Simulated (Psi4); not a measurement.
# C4H6S (2,3-dihydrothiophene) at HF/STO-3G

What is the vertical singlet–triplet gap of C4H6S (2,3-dihydrothiophene) at HF/STO-3G? 

The results are computed with Psi4 1.11.

**1. The molecule**

C4H6S: 11 atoms, total charge 0, spin state singlet. SMILES: `C1=CSCC1`. The coordinates come from a PBE0-D4/def2-TZVP relaxation. This is one conformer, not always the lowest.

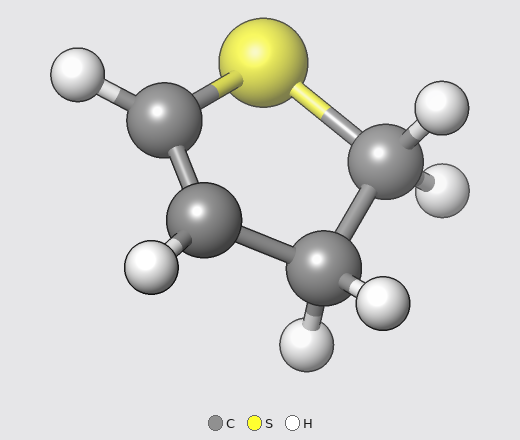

The structure, seen from a chosen angle (carbon grey, sulfur yellow, hydrogen white).

**2. Energy and forces at HF/STO-3G**

The input, c4h6s.xyz:

```xyz
11
C4H6S
C      0.280500     1.058200    -0.374100
C      1.266700     0.759000     0.465700
S      1.220700    -0.865500     1.112000
C     -0.478300    -1.076400     0.485100
C     -0.649000    -0.083500    -0.663200
H      0.197200     2.015800    -0.873100
H      2.082600     1.409500     0.751800
H     -0.623300    -2.113100     0.183800
H     -1.164400    -0.846900     1.303500
H     -0.374400    -0.543900    -1.622300
H     -1.692700     0.229900    -0.748800
```

The input, c4h6s_ase.py:

```python
import numpy as np
from ase.calculators.psi4 import Psi4
from ase.io import read

atoms = read('c4h6s.xyz')
calc = Psi4(atoms=atoms, method='hf', basis='STO-3G', memory='1600MB', num_threads=1, charge=0, multiplicity=1, label='c4h6s', reference='rhf')
calc.psi4.set_options({'puream': True, 'e_convergence': 1e-09, 'd_convergence': 1e-08, 'scf_type': 'pk'})
atoms.calc = calc

forces = atoms.get_forces()
print(f'energy: {atoms.get_potential_energy():.6f} eV')
print('forces / eV A^-1')
print(np.round(forces, 5))
```

Launch:

```
$ python c4h6s_ase.py
```

c4h6s.dat:

```text
[...]
  Running in c1 symmetry.
[...]
  Nuclear repulsion =  218.161995706554393
[...]
  Multiplicity = 1
[...]
  Nalpha       = 23
  Nbeta        = 23
[...]
    Number of basis functions: 35
[...]
   @RHF iter   1:  -546.23888836090748   -3.51064e+00   6.10329e-03 ADIIS/DIIS
[...]
   @RHF iter  11:  -546.27663884906644   -2.61480e-12   8.24095e-09 DIIS
[...]
    Orbital Energies [Eh]
    ---------------------
    Doubly Occupied:
       1A    -90.752376     2A    -11.052046     3A    -11.046522
       4A    -11.015789     5A    -11.007317     6A     -8.652877
       7A     -6.284988     8A     -6.283119     9A     -6.280133
      10A     -1.082857    11A     -0.930258    12A     -0.904949
      13A     -0.742084    14A     -0.679844    15A     -0.614979
      16A     -0.597766    17A     -0.491546    18A     -0.482061
      19A     -0.456374    20A     -0.419503    21A     -0.366565
      22A     -0.347961    23A     -0.218402
[...]
  @RHF Final Energy:  -546.27663884906644
   => Energetics <=
    Nuclear Repulsion Energy =            218.1619957065543929
    One-Electron Energy =               -1187.4566382574046202
    Two-Electron Energy =                 423.0180037017837549
    Total Energy =                       -546.2766388490664440
[...]
 Multipole Moments:
 ------------------------------------------------------------------------------------
     Multipole            Electronic (a.u.)      Nuclear  (a.u.)        Total (a.u.)
 ------------------------------------------------------------------------------------
 L = 1.  Multiply by 2.5417464519 to convert [e a0] to [Debye]
 Dipole X            :          4.0126336           -4.2351028           -0.2224692
 Dipole Y            :         -1.3389555            1.4087494            0.0697939
 Dipole Z            :          2.9679747           -3.1138911           -0.1459163
 Magnitude           :                                                    0.2750551
[...]
  -Total Gradient:
     Atom            X                  Y                   Z
    ------   -----------------  -----------------  -----------------
       1       -0.040713529805    -0.013731680931    -0.020991865721
       2        0.018878990565    -0.010233357853     0.019653328365
       3        0.004634482539     0.007545278211    -0.003548029273
       4       -0.015402826085     0.013623333740    -0.018308719660
       5        0.022631823119     0.004150813257     0.020559133661
       6        0.003003615980     0.002668496937     0.000255786504
       7        0.002054349822    -0.002103799038     0.001417797453
       8        0.003708630689    -0.003245257642     0.000488927614
       9        0.002292034273     0.002520858444     0.005791817059
      10        0.002604338592    -0.001220403441    -0.005477012764
      11       -0.003691909689     0.000025718311     0.000158836769
[...]
```

Standard output:

```text
energy: -14864.944496 eV
forces / eV A^-1
[[ 2.09357e+00  7.06110e-01  1.07945e+00]
 [-9.70800e-01  5.26220e-01 -1.01061e+00]
 [-2.38310e-01 -3.87990e-01  1.82450e-01]
 [ 7.92050e-01 -7.00540e-01  9.41470e-01]
 [-1.16378e+00 -2.13440e-01 -1.05719e+00]
 [-1.54450e-01 -1.37220e-01 -1.31500e-02]
 [-1.05640e-01  1.08180e-01 -7.29100e-02]
 [-1.90710e-01  1.66880e-01 -2.51400e-02]
 [-1.17860e-01 -1.29630e-01 -2.97830e-01]
 [-1.33920e-01  6.27600e-02  2.81640e-01]
 [ 1.89850e-01 -1.32000e-03 -8.17000e-03]]
```

Run time: 1.4 s. Hardware: 1 thread of AMD EPYC 9R45 (Zen 5), shared host; peak memory 0.19 GiB.

**3. The triplet**

The input, job.in:

```
memory 1600 MB

molecule system {
  0 3
  C      0.53006818     1.99970819    -0.70694654
  C      2.39371608     1.43430213     0.88004546
  S      2.30678868    -1.63555796     2.10137545
  C     -0.90385601    -2.03410120     0.91670614
  C     -1.22643225    -0.15779213    -1.25326637
  H      0.37265399     3.80930992    -1.64991988
  H      3.93554363     2.66356897     1.42069610
  H     -1.17786629    -3.99318027     0.34733166
  H     -2.20039710    -1.60040905     2.46325800
  H     -0.70751346    -1.02782204    -3.06570269
  H     -3.19873941     0.43444804    -1.41502692
  units bohr
  symmetry c1
  no_reorient
  no_com
}

set globals {
  basis         STO-3G
  reference     uhf
  puream        true
  e_convergence 1e-09
  d_convergence 1e-08
  scf_type      pk
  maxiter       200
}

E = gradient("scf")
```

Launch:

```
$ psi4 -i job.in -o job.out -n 1
```

job.out:

```text
[...]
  Running in c1 symmetry.
[...]
  Nuclear repulsion =  218.161995801942311
[...]
  Multiplicity = 3
[...]
  Nalpha       = 24
  Nbeta        = 22
[...]
    Number of basis functions: 35
[...]
   @UHF iter   1:  -546.07312012688465   -3.34487e+00   6.41374e-03 ADIIS/DIIS
[...]
   @UHF iter  17:  -546.15376703079357    1.13687e-13   4.46109e-09 DIIS
[...]
   @S^2 Observed:                2.023694977E+00
[...]
    Orbital Energies [Eh]
    ---------------------
    Alpha Occupied:
       1A    -90.758189     2A    -11.049224     3A    -11.047107
       4A    -11.002943     5A    -10.984027     6A     -8.657898
       7A     -6.289045     8A     -6.288377     9A     -6.286406
      10A     -1.108079    11A     -0.952298    12A     -0.917413
      13A     -0.748687    14A     -0.700064    15A     -0.621662
      16A     -0.612617    17A     -0.513355    18A     -0.488471
      19A     -0.471638    20A     -0.460285    21A     -0.416119
      22A     -0.358729    23A     -0.280856    24A     -0.147132
    Alpha Virtual:
      25A      0.419104    26A      0.509524    27A      0.622441
[...]
  @UHF Final Energy:  -546.15376703079357
   => Energetics <=
    Nuclear Repulsion Energy =            218.1619958019423109
    One-Electron Energy =               -1187.3313653434111075
    Two-Electron Energy =                 423.0156025106752509
    Total Energy =                       -546.1537670307934604
  UHF NO Occupations:
  HONO-2 :   22  A 1.9949167
  HONO-1 :   23  A 1.0000000
[...]
 Multipole Moments:
 ------------------------------------------------------------------------------------
     Multipole            Electronic (a.u.)      Nuclear  (a.u.)        Total (a.u.)
 ------------------------------------------------------------------------------------
 L = 1.  Multiply by 2.5417464519 to convert [e a0] to [Debye]
 Dipole X            :        -38.9643745           38.6932762           -0.2710983
 Dipole Y            :         18.4563740          -18.4303099            0.0260642
 Dipole Z            :        -30.9060808           30.7418756           -0.1642051
 Magnitude           :                                                    0.3180203
[...]
  -Total Gradient:
     Atom            X                  Y                   Z
    ------   -----------------  -----------------  -----------------
       1        0.193425907812    -0.076252095486     0.163230276188
       2       -0.214350076372     0.059624451406    -0.179460077621
       3        0.008982098791    -0.005177607845     0.007009313947
       4       -0.014765083260     0.014791423661    -0.021056292157
       5        0.014681259134    -0.001086779150     0.022502643057
       6        0.002226150765     0.004957675597     0.001184575637
       7        0.004136617435     0.002331052753     0.004159430144
       8        0.003836203074    -0.003146738771     0.000283788671
       9        0.002534520828     0.002838482545     0.006464192160
      10        0.002971681149     0.001856631452    -0.005289913100
      11       -0.003679279351    -0.000736496160     0.000972063077
[...]
```

Run time: 1.3 s. Hardware: 1 thread of AMD EPYC 9R45 (Zen 5), shared host; peak memory 0.18 GiB.

**4. What came out**

At HF/STO-3G:

```
                                        quantity          value
                           singlet: total energy  -546.27664 Eh
                          singlet: dipole moment         0.70 D
                            singlet: HOMO energy       -5.94 eV
                            singlet: LUMO energy        8.80 eV
                          singlet: HOMO–LUMO gap       14.74 eV
               singlet: largest force on an atom     2.459 eV/Å
                           triplet: total energy  -546.15377 Eh
                          triplet: dipole moment         0.81 D
     triplet: HOMO energy (highest over α and β)       -4.00 eV
      triplet: LUMO energy (lowest over α and β)        5.22 eV
                                   triplet: ⟨S²⟩          2.024
               triplet: largest force on an atom    14.699 eV/Å
vertical energy of the triplet above the singlet       3.344 eV
```

At this shape the triplet lies 3.34 eV (323 kJ/mol) above the singlet. The largest force (singlet) is 2.46 eV/Å: the shape isn't a stationary point for this species at this level. In a minimal basis such a difference can be off by several eV, whatever the method.
